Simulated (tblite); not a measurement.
# CH3NOSSi (SMILES [H]/N=C1/S[SiH]1O): IPEA1-xTB

What is the vertical singlet–triplet gap of CH3NOSSi at IPEA1-xTB? Input form: a Python script.

Program for the calculation: tblite 0.8.0.

37 further runs of the same task are left out: 37 set aside as unsound or not needed.

## Step 1: The molecule

The species is CH3NOSSi (8 atoms), meant as a singlet with charge 0. As SMILES, `[H]/N=C1/S[SiH]1O`. The coordinates come from a PBE0-D4/def2-TZVP relaxation. This is one conformer, not always the lowest.

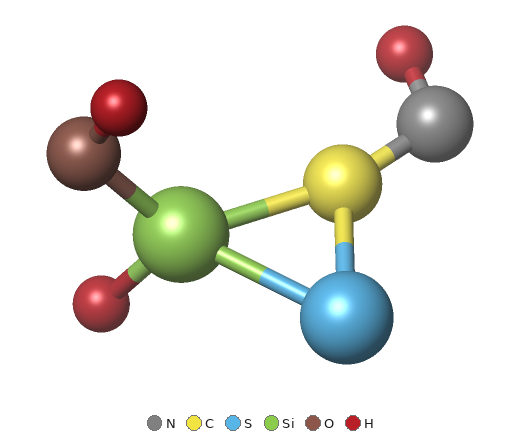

Viewed from a chosen angle; nitrogen grey, carbon yellow, sulfur blue, silicon green, oxygen brown, hydrogen red.

## Step 2: Energy and forces at IPEA1-xTB

run.py

```python
"""IPEA1-xTB energy and gradient"""
import json
import numpy as np
from tblite.interface import Calculator

symbols = ["N", "C", "S", "Si", "O", "H", "H", "H"]
numbers = np.array([7, 6, 16, 14, 8, 1, 1, 1])
positions = np.array([  # bohr
    [0.360749, 3.163024, 2.632955],
    [0.415362, 1.068829, 1.533702],
    [-0.014929, -2.065093, 2.937579],
    [0.610382, -1.351721, -0.915761],
    [-1.571496, -1.838326, -3.029987],
    [0.656302, 4.595625, 1.377799],
    [3.019026, -2.062636, -2.113092],
    [-3.300974, -1.617606, -2.528265],
])

calculator = Calculator("IPEA1-xTB", numbers, positions, charge=0, uhf=0)
calculator.set("accuracy", 0.1)
calculator.add("spin-polarization", 1.0)
wfn = calculator.singlepoint()

print(f"total energy: {wfn.get('energy') * 2625.4996:.8f} kJ/mol")
eps = np.atleast_2d(wfn.get("orbital-energies")) * 27.211386
occ = np.atleast_2d(wfn.get("orbital-occupations"))
filled = occ.sum(axis=0) if eps.shape[0] == 1 else occ[0]
homo = np.nonzero(filled > 0.5)[0].max()
print(f"HOMO {eps[0, homo]:.4f} eV")
if homo + 1 < eps.shape[1]:
    print(f"LUMO {eps[0, homo + 1]:.4f} eV, gap {eps[0, homo + 1] - eps[0, homo]:.4f} eV")
mu = wfn.get("dipole") * 2.541746
print(f"dipole: {np.linalg.norm(mu):.4f} D, components " + " ".join(f"{c:.4f}" for c in mu))
q = wfn.get("charges")
g = wfn.get("gradient")
print("atom     charge      dE/dx        dE/dy        dE/dz   (Eh/bohr)")
for i, s in enumerate(symbols):
    print(f"{s:<2}{i + 1:<3} {q[i]:9.4f} {g[i, 0]:12.7f} {g[i, 1]:12.7f} {g[i, 2]:12.7f}")
print(f"gradient norm {np.linalg.norm(g):.6f} Eh/bohr")
out = {k: np.asarray(wfn.get(k)).tolist() for k in ("energy", "gradient", "charges", "dipole", "orbital-energies", "orbital-occupations")}
out.update(symbols=symbols, positions=(positions * 0.529177210903).tolist())
json.dump(out, open("results.json", "w"))
```

Command:

```
$ python run.py
```

Output:

```text
------------------------------------------------------------
  cycle        total energy    energy error   density error
------------------------------------------------------------
      1     -17.95975465735  -1.8145292E+01   4.0623795E-01
      2     -17.99858531268  -3.8830655E-02   2.8824887E-01
      3     -18.10530310458  -1.0671779E-01   1.9958000E-01
      4     -18.32721017004  -2.2190707E-01   5.1610868E-02
      5     -18.34581289872  -1.8602729E-02   1.3664251E-02
      6     -18.34674398622  -9.3108750E-04   3.7144880E-03
      7     -18.34684813200  -1.0414578E-04   1.0491238E-03
      8     -18.34685048888  -2.3568823E-06   5.6255168E-04
      9     -18.34685268604  -2.1971630E-06   2.4988405E-04
     10     -18.34685324906  -5.6301772E-07   4.8377476E-05
     11     -18.34685327190  -2.2836730E-08   8.0620539E-06
     12     -18.34685327215  -2.5384139E-10   2.6945395E-06
     13     -18.34685327220  -5.0356164E-11   1.2198911E-07
------------------------------------------------------------

 total:                                   0.032 sec
total energy: -48169.65592742 kJ/mol
HOMO -10.5579 eV
LUMO -7.2159 eV, gap 3.3421 eV
dipole: 3.8722 D, components -0.7921 -0.1417 -3.7876
atom     charge      dE/dx        dE/dy        dE/dz   (Eh/bohr)
N 1     -0.3004    0.0011512    0.0199878    0.0056799
C 2      0.0871   -0.0034810   -0.0239785    0.0043077
S 3     -0.1421    0.0005094    0.0083136   -0.0104968
Si4      0.2515   -0.0026092    0.0146991    0.0405956
O 5     -0.3018   -0.0190865   -0.0085609   -0.0409649
H 6      0.1631   -0.0004448   -0.0104870   -0.0050135
H 7     -0.0087    0.0215473   -0.0040338   -0.0100075
H 8      0.2513    0.0024138    0.0040599    0.0158995
gradient norm 0.078715 Eh/bohr
```

Wall time 0.39 s (1 thread of Intel Xeon at 2.50GHz (Skylake/Cascade Lake), shared host).

## Step 3: The triplet at the same level

calc.py

```python
import json
import numpy as np
from tblite.interface import Calculator
from tblite.interface import symbols_to_numbers

geometry = """
N      0.190900     1.673800     1.393300
C      0.219800     0.565600     0.811600
S     -0.007900    -1.092800     1.554500
Si     0.323000    -0.715300    -0.484600
O     -0.831600    -0.972800    -1.603400
H      0.347300     2.431900     0.729100
H      1.597600    -1.091500    -1.118200
H     -1.746800    -0.856000    -1.337900
"""
lines = [l.split() for l in geometry.strip().splitlines()]
symbols = [l[0] for l in lines]
numbers = np.array(symbols_to_numbers(symbols))
positions = np.array([l[1:4] for l in lines], float) / 0.5291772

tb = Calculator("IPEA1-xTB", numbers, positions, charge=0, uhf=2)
tb.set("accuracy", 0.1)
tb.add("spin-polarization", 1.0)
res = tb.singlepoint()

print(f"total energy: {res.get('energy') * 27.211386:.8f} eV")
eps = np.atleast_2d(res.get("orbital-energies")) * 27.211386
occ = np.atleast_2d(res.get("orbital-occupations"))
filled = occ.sum(axis=0) if eps.shape[0] == 1 else occ[0]
homo = np.nonzero(filled > 0.5)[0].max()
print(f"HOMO {eps[0, homo]:.4f} eV")
if homo + 1 < eps.shape[1]:
    print(f"LUMO {eps[0, homo + 1]:.4f} eV, gap {eps[0, homo + 1] - eps[0, homo]:.4f} eV")
mu = res.get("dipole") * 2.541746
print(f"|mu|: {np.linalg.norm(mu):.4f} D, components " + " ".join(f"{c:.4f}" for c in mu))
q = res.get("charges")
g = res.get("gradient")
print("atom     charge      dE/dx        dE/dy        dE/dz   (Eh/bohr)")
for i, s in enumerate(symbols):
    print(f"{s:<2}{i + 1:<3} {q[i]:9.4f} {g[i, 0]:12.7f} {g[i, 1]:12.7f} {g[i, 2]:12.7f}")
print(f"gradient norm {np.linalg.norm(g):.6f} Eh/bohr")
out = {k: np.asarray(res.get(k)).tolist() for k in ("energy", "gradient", "charges", "dipole", "orbital-energies", "orbital-occupations")}
out.update(symbols=symbols, positions=(positions * 0.529177210903).tolist())
json.dump(out, open("results.json", "w"))
```

Command:

```
$ python calc.py
```

Output:

```text
------------------------------------------------------------
  cycle        total energy    energy error   density error
------------------------------------------------------------
      1     -17.65004269081  -1.7835580E+01   4.1948517E-01
      2     -17.59242722827   5.7615463E-02   3.6248927E-01
      3     -18.01380818990  -4.2138096E-01   1.8918633E-01
      4     -18.15150801688  -1.3769983E-01   1.1273221E-01
      5     -18.22122700081  -6.9718984E-02   3.7076290E-02
      6     -18.22267446609  -1.4474653E-03   2.4899035E-02
      7     -18.22483125189  -2.1567858E-03   1.0273526E-02
      8     -18.22623235258  -1.4011007E-03   3.4054456E-03
      9     -18.22627512272  -4.2770138E-05   1.0379644E-03
     10     -18.22627750949  -2.3867703E-06   7.5222593E-04
     11     -18.22627944943  -1.9399459E-06   2.0271667E-04
     12     -18.22627953667  -8.7239002E-08   4.8524745E-05
     13     -18.22627954521  -8.5349292E-09   2.1099018E-05
     14     -18.22627954703  -1.8208830E-09   5.1923377E-06
     15     -18.22627954713  -1.0099299E-10   1.6657792E-06
------------------------------------------------------------

 total:                                   0.031 sec
total energy: -495.96232810 eV
HOMO -7.1950 eV
LUMO -6.4359 eV, gap 0.7591 eV
|mu|: 2.8030 D, components -0.3592 0.9320 -2.6190
atom     charge      dE/dx        dE/dy        dE/dz   (Eh/bohr)
N 1     -0.2961   -0.0081943   -0.0254757    0.0193367
C 2      0.0746   -0.0039360    0.0266004   -0.0044717
S 3     -0.1148    0.0023441    0.0084532   -0.0111789
Si4      0.2524    0.0016136    0.0246444    0.0497239
O 5     -0.3226   -0.0206767   -0.0076550   -0.0393510
H 6      0.1999    0.0020766   -0.0159076   -0.0185853
H 7     -0.0116    0.0201732   -0.0150997   -0.0136617
H 8      0.2182    0.0065994    0.0044401    0.0181880
gradient norm 0.094713 Eh/bohr
```

It took 0.35 s on 1 thread of Intel Xeon at 2.50GHz (Skylake/Cascade Lake), shared host.

## Step 4: Results

Level: IPEA1-xTB.

| quantity | value |
| --- | --- |
| singlet: total energy | -18.34685 Eh |
| singlet: dipole moment | 3.87 D |
| singlet: HOMO energy | -10.56 eV |
| singlet: LUMO energy | -7.22 eV |
| singlet: HOMO–LUMO gap | 3.34 eV |
| singlet: largest force on an atom | 2.365 eV/Å |
| triplet: total energy | -18.22628 Eh |
| triplet: dipole moment | 2.80 D |
| triplet: HOMO energy (as the program lists it) | -7.20 eV |
| triplet: LUMO energy (as the program lists it) | -6.44 eV |
| triplet: largest force on an atom | 2.855 eV/Å |
| vertical energy of the triplet above the singlet | 3.281 eV |

At this shape the triplet lies 3.28 eV (317 kJ/mol) above the singlet. The largest force (singlet) is 2.37 eV/Å: the shape isn't a stationary point for this species at this level. Mulliken charges (singlet) run from -0.30 on O5 to +0.25 on Si4. Mulliken charges (triplet) run from -0.32 on O5 to +0.25 on Si4.
